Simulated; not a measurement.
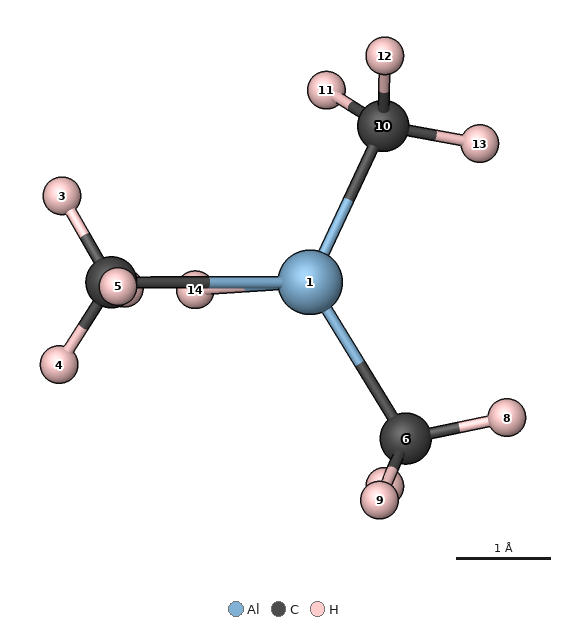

The structure as given in the input (ball-and-stick view, seen at a tilt; atoms are numbered from 1 in the order of the input). Sticks mark near contacts. Bond lengths as drawn: Al–C 1.97 to 2.32 Å, Al–H 1.86 Å and C–H 1.11 Å.

# C3H11Al: geometry relaxation (part 1 of 2)

C3H11Al, computed with RKS BLYP-D4/6-31G*.

The input holds or restrains some coordinates. Forces given for the steps count only the free coordinates. It belongs to a series of runs on one base structure; here: pulled along the bonds that form and break, towards end B. Figures and captions count atoms from 1; the log counts them from 0 in places.

## What the program printed
```
The last accepted step is kept in [file] (removed where the run ends without a failure and the disk answers)
Engine: dft, aarch64-unknown-linux-gnu
Functional definition: BLYP
  parameter beta = 0.0042
  parameter a = 0.04918
  parameter b = 0.132
  parameter c = 0.2533
  parameter d = 0.349
  exchange = b88_x(beta = beta)
  correlation = lyp_c(a = a, b = b, c = c, d = d)
1205 factors; their error is unknown
mean field evaluation 1: about -9862.2590 eV, gradient 9.1e1 eV
mean field evaluation 2: about -9832.2176 eV, gradient 1.3e2 eV
mean field evaluation 4: about -9881.8286 eV, gradient 1.0e1 eV
mean field evaluation 8: about -9882.1406 eV, gradient 3.0e-1 eV
mean field evaluation 16: about -9882.0811 eV, gradient 3.7e-4 eV
mean field -9882.08107542 eV, -363.1597812066 hartree, gradient 5.8e-5 eV, S^2 0.000000; 0 other end points of the search recorded, 0 dependent functions left out
the calculation of the forces begins
reference -9882.08143110 eV, -363.1597942776 hartree; 21, 21 occupied and 65, 65 virtual orbitals, 1205 factors
relax step   1: F+E_penalty+E_count = -9882.64185922 eV  Δ(F+E_penalty+E_count) = +0.000e0 eV  max|allowed force component| = 3.824e0 eV/Å  E_restraint = 25.71085873 eV  max|allowed force component, restraints' pulls added| = 2.604e1 eV/Å  Δτ_max = 0.0000 Å  (27 SCF iters, accepted)
  distance Al 0 - H 13 = 1.8600 Å
  distance H 14 - C 1 = 1.5960 Å
  distance Al 0 - C 1 = 2.3200 Å
  distance H 14 - H 13 = 1.0443 Å
these checks for a lower state are left out or cut short: starts, cluster_reference, orbital_swaps, neighbouring_geometries, increment
1205 factors; their error is unknown
mean field -9881.08190246 eV, -363.1230622775 hartree, gradient 9.0e-6 eV, S^2 0.000000; 0 other end points of the search recorded, 0 dependent functions left out
[... from here on the field's lines of each further geometry are left out, up to the last ...]
relax step   2: F+E_penalty+E_count = -9881.60660828 eV  Δ(F+E_penalty+E_count) = +1.035e0 eV  max|allowed force component| = 3.162e0 eV/Å  E_restraint = 11.50453531 eV  max|allowed force component, restraints' pulls added| = 1.569e1 eV/Å  Δτ_max = 0.1950 Å  (34 SCF iters, accepted)
relax step   3: F+E_penalty+E_count = -9881.68253002 eV  Δ(F+E_penalty+E_count) = -7.592e-2 eV  max|allowed force component| = 2.802e0 eV/Å  E_restraint = 3.03496644 eV  max|allowed force component, restraints' pulls added| = 8.598e0 eV/Å  Δτ_max = 0.1928 Å  (32 SCF iters, accepted)
relax step   4: F+E_penalty+E_count = -9882.98900385 eV  Δ(F+E_penalty+E_count) = -1.306e0 eV  max|allowed force component| = 2.446e0 eV/Å  E_restraint = 0.23385279 eV  max|allowed force component, restraints' pulls added| = 2.446e0 eV/Å  Δτ_max = 0.1964 Å  (27 SCF iters, accepted)
relax step   5: F+E_penalty+E_count = -9884.19274353 eV  Δ(F+E_penalty+E_count) = -1.204e0 eV  max|allowed force component| = 1.183e0 eV/Å  E_restraint = 0.03862682 eV  max|allowed force component, restraints' pulls added| = 9.502e-1 eV/Å  Δτ_max = 0.1975 Å  (27 SCF iters, accepted)
relax step   6: F+E_penalty+E_count = -9884.54015050 eV  Δ(F+E_penalty+E_count) = -3.474e-1 eV  max|allowed force component| = 6.511e-1 eV/Å  E_restraint = 0.01598365 eV  max|allowed force component, restraints' pulls added| = 5.208e-1 eV/Å  Δτ_max = 0.2000 Å  (27 SCF iters, accepted)
relax step   7: F+E_penalty+E_count = -9884.74268844 eV  Δ(F+E_penalty+E_count) = -2.025e-1 eV  max|allowed force component| = 6.743e-1 eV/Å  E_restraint = 0.01801226 eV  max|allowed force component, restraints' pulls added| = 5.725e-1 eV/Å  Δτ_max = 0.1947 Å  (27 SCF iters, accepted)
relax step   8: F+E_penalty+E_count = -9884.82807872 eV  Δ(F+E_penalty+E_count) = -8.539e-2 eV  max|allowed force component| = 5.537e-1 eV/Å  E_restraint = 0.00552576 eV  max|allowed force component, restraints' pulls added| = 2.180e-1 eV/Å  Δτ_max = 0.2000 Å  (27 SCF iters, accepted)
relax step   9: F+E_penalty+E_count = -9884.85620139 eV  Δ(F+E_penalty+E_count) = -2.812e-2 eV  max|allowed force component| = 6.296e-1 eV/Å  E_restraint = 0.00995644 eV  max|allowed force component, restraints' pulls added| = 4.750e-1 eV/Å  Δτ_max = 0.1988 Å  (26 SCF iters, accepted)
relax step  10: F+E_penalty+E_count = -9884.86578505 eV  Δ(F+E_penalty+E_count) = -9.584e-3 eV  max|allowed force component| = 5.927e-1 eV/Å  E_restraint = 0.00946154 eV  max|allowed force component, restraints' pulls added| = 3.488e-1 eV/Å  Δτ_max = 0.1433 Å  (26 SCF iters, accepted)
the calculation of the forces begins
reference -9884.39497818 eV, -363.2448155646 hartree; 21, 21 occupied and 65, 65 virtual orbitals, 1205 factors
relax step  11: F+E_penalty+E_count = -9884.87059917 eV  Δ(F+E_penalty+E_count) = -4.814e-3 eV  max|allowed force component| = 5.977e-1 eV/Å  E_restraint = 0.00607167 eV  max|allowed force component, restraints' pulls added| = 4.009e-2 eV/Å  Δτ_max = 0.2000 Å  (26 SCF iters, accepted)
  distance Al 0 - H 13 = 1.5724 Å
  distance H 14 - C 1 = 1.1104 Å
  distance Al 0 - C 1 = 3.1675 Å
  distance H 14 - H 13 = 1.8757 Å
1205 factors; their error is unknown
mean field evaluation 96: about -9884.3819 eV, gradient 4.8e0 eV
```

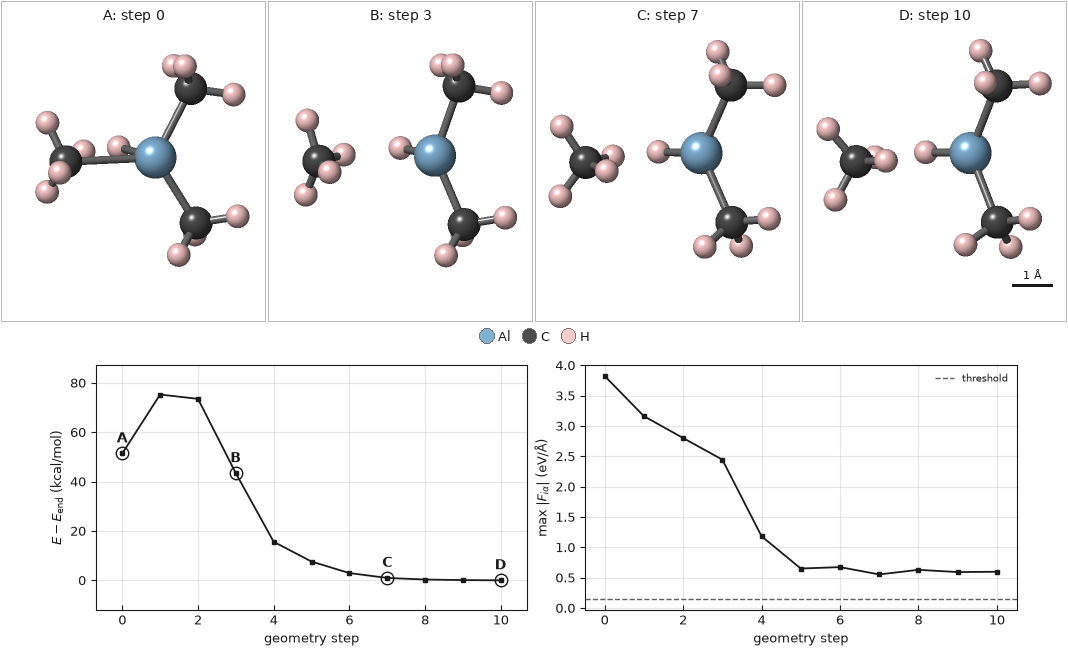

Frames of the restrained relaxation (ball-and-stick view, seen on its broad side) above the curves, on which the letters mark them (the first geometry is step 0 here and step 1 in the log).

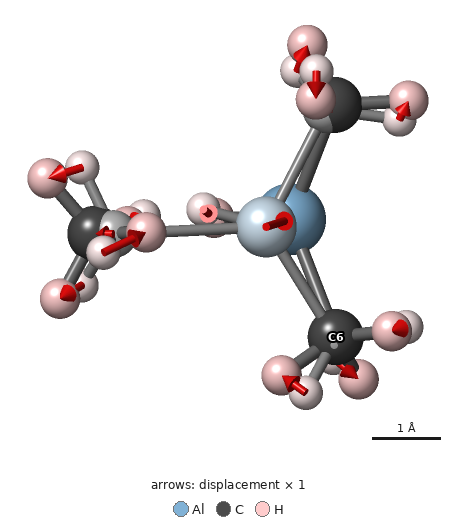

Start (faint) and end (solid) with the displacements as red arrows, at true length (ball-and-stick view, seen on its broad side). The two geometries are laid on each other by the best rigid fit. The energy falls by 51.4 kcal/mol in 10 geometry steps. The largest force component goes from 3.8 to 0.6 eV/Å. The atom that moves furthest after the best rigid fit is Al1 (1.01 Å). By element the largest moves are Al 1.01 Å, H 0.81 Å, C 0.30 Å. Among the contacts that change: Al1–C2 2.320 → 3.168 Å, C2–H15 1.596 → 1.110 Å, Al1–H14 1.860 → 1.572 Å, Al1–C10 1.970 → 1.978 Å. New bonds form: C2–H15 (1.60 → 1.11 Å). Among the angles that change: C10–Al1–H14 92.7° → 119.7°, C6–Al1–H14 105.6° → 118.5°, Al1–C10–H11 109.5° → 113.3°. (Atoms are counted from 1 in the order of the input.)

```
mean field -9884.39461837 eV, -363.2448023417 hartree, gradient 1.3e-5 eV, S^2 0.000000; 1 other end points of the search recorded, 0 dependent functions left out
the calculation of the forces begins
reference -9884.39497818 eV, -363.2448155646 hartree; 21, 21 occupied and 65, 65 virtual orbitals, 1205 factors
Total energy: -9884.87095898 eV, -363.2623075365 hartree
Atom 0 at    -0.058417    -0.840671    -0.544491 Å, force    -0.014091     0.330822    -0.151847 eV/Å
Atom 1 at    -0.021295    -0.200014     2.557343 Å, force     0.025374    -0.004989    -0.088454 eV/Å
Atom 2 at    -0.881851    -0.219834     3.242684 Å, force     0.003718    -0.007628    -0.014210 eV/Å
Atom 3 at     0.918881    -0.244034     3.127562 Å, force    -0.008709    -0.005115     0.005871 eV/Å
Atom 4 at    -0.041956     0.741966     1.982853 Å, force    -0.015541     0.011059     0.029434 eV/Å
Atom 5 at     1.694801    -0.043892    -0.991940 Å, force    -0.016614     0.002331     0.039687 eV/Å
Atom 6 at     2.370620    -0.777810    -1.465802 Å, force     0.019163    -0.012400    -0.022054 eV/Å
Atom 7 at     1.615495     0.825543    -1.665094 Å, force     0.015865     0.022066    -0.024221 eV/Å
Atom 8 at     2.208270     0.296972    -0.072798 Å, force     0.002543    -0.004812    -0.012121 eV/Å
Atom 9 at    -1.759651    -0.007692    -1.115458 Å, force     0.006240    -0.003911    -0.040086 eV/Å
Atom 10 at    -2.646897    -0.617609    -0.876012 Å, force    -0.001592    -0.002989     0.011282 eV/Å
Atom 11 at    -1.896519     0.978221    -0.633394 Å, force    -0.003960     0.014930     0.015069 eV/Å
Atom 12 at    -1.771889     0.185655    -2.204478 Å, force    -0.000292    -0.005543     0.001597 eV/Å
Atom 13 at    -0.086831    -2.143601     0.335205 Å, force    -0.004807    -0.597712    -0.162195 eV/Å
Atom 14 at    -0.070961    -1.077002     1.878022 Å, force    -0.007297     0.263889     0.412247 eV/Å
Dipole moment:     0.006300     0.114363    -0.004930 e Å
```

## Trajectory as extended XYZ (Å, eV, eV/Å), 11 frames, from step=1 to step=11
```
15
Properties=species:S:1:pos:R:3:forces:R:3 step=1 energy=-9882.64186
Al    0.0000    0.0000    0.0000   -0.0997  -0.4121   1.7277
C     0.0000    0.0000    2.3200   -0.0536   0.8409  -1.0367
H    -0.9996   -0.3092    2.6905    0.1252   0.3061   0.2767
H     0.7676   -0.7111    2.6905    0.1037   0.4096   0.4072
H     0.2320    1.0203    2.6905   -0.0273  -0.2739   0.1544
C     1.7060    0.0000   -0.9850    0.1361   0.1368   0.3786
H     2.0356   -1.0462   -1.1552    0.0696   0.2878  -0.0522
H     1.5695    0.5080   -1.9624    0.1312  -0.1468   0.1766
H     2.4756    0.5381   -0.3932    0.0630  -0.1824  -0.3339
C    -1.7060    0.0000   -0.9850   -0.1380   0.2452   0.2571
H    -2.2662   -0.9305   -0.7558   -0.0146   0.3147  -0.1451
H    -2.3102    0.8797   -0.6796   -0.1306  -0.2438  -0.2628
H    -1.5043    0.0508   -2.0753   -0.1528  -0.0058   0.2214
H    -0.2382   -1.7490    0.5865   -0.0082  -0.6845   2.0554
H    -0.1900   -1.3947    1.5677   -0.0040  -0.5918  -3.8243
15
Properties=species:S:1:pos:R:3:forces:R:3 step=2 energy=-9881.60661
Al   -0.0079   -0.0700   -0.1315   -0.1020  -1.7031   2.2648
C    -0.0072   -0.0474    2.4325   -0.2460   0.3856  -1.7328
H    -1.0134   -0.3138    2.7048   -0.6386   0.0564   1.3868
H     0.7803   -0.7212    2.7070    0.8333  -0.2146   1.7053
H     0.2310    1.0143    2.6953   -0.0338  -0.5878  -0.5129
C     1.7143   -0.0003   -0.9894    0.5238   0.2991   0.1056
H     2.0380   -1.0445   -1.1567    0.0989   0.2117  -0.0671
H     1.5719    0.5070   -1.9622    0.2527  -0.0574   0.0299
H     2.4769    0.5371   -0.3952    0.0777  -0.1050  -0.2885
C    -1.7164    0.0007   -0.9914   -0.7595   0.5670   0.0120
H    -2.2680   -0.9286   -0.7574    0.0065   0.2523  -0.1355
H    -2.3123    0.8789   -0.6815   -0.1941  -0.1237  -0.3201
H    -1.5073    0.0509   -2.0755   -0.2600   0.0249  -0.0167
H    -0.2361   -1.7406    0.4422    0.2107  -0.3911   0.7312
H    -0.1719   -1.2663    1.7132    0.2305   1.3857  -3.1619
15
Properties=species:S:1:pos:R:3:forces:R:3 step=3 energy=-9881.68253
Al   -0.0169   -0.1759   -0.2623    0.0190  -2.2786   1.9734
C    -0.0176   -0.0985    2.5504   -0.1628  -0.2045  -1.9978
H    -1.0326   -0.3176    2.7448   -1.2659  -0.1364   2.3166
H     0.7997   -0.7323    2.7544    1.3042  -0.6226   2.7507
H     0.2298    1.0008    2.6763   -0.1395  -1.0870  -1.2567
C     1.7262    0.0038   -0.9933    0.5610   0.4731  -0.1819
H     2.0411   -1.0407   -1.1583    0.1775   0.1408  -0.0772
H     1.5784    0.5081   -1.9635    0.4070   0.0327  -0.1120
H     2.4796    0.5379   -0.3977    0.1660   0.0140  -0.1633
C    -1.7345    0.0097   -0.9977   -0.9485   0.7412  -0.2674
H    -2.2689   -0.9240   -0.7599   -0.0574   0.1961  -0.1115
H    -2.3185    0.8821   -0.6863   -0.3573   0.1371  -0.3004
H    -1.5146    0.0529   -2.0781   -0.4269   0.0800  -0.2094
H    -0.2278   -1.7380    0.2982    0.3801  -0.2878  -0.0489
H    -0.1515   -1.1122    1.8273    0.3434   2.8016  -2.3142
```

The BLYP-D4/6-31G* relaxation behind this (15 atoms in its input) needed 35 s of wall time on 2 threads of Arm Neoverse N1, with a peak memory of 0.13 GiB. Launch command: `dft run input.yaml --threads 2 --pin off --max-ram 3072MiB --backend cpu --events-out ev --progress --plain --runs-dir out`. The host was shared, and the program was a development build.
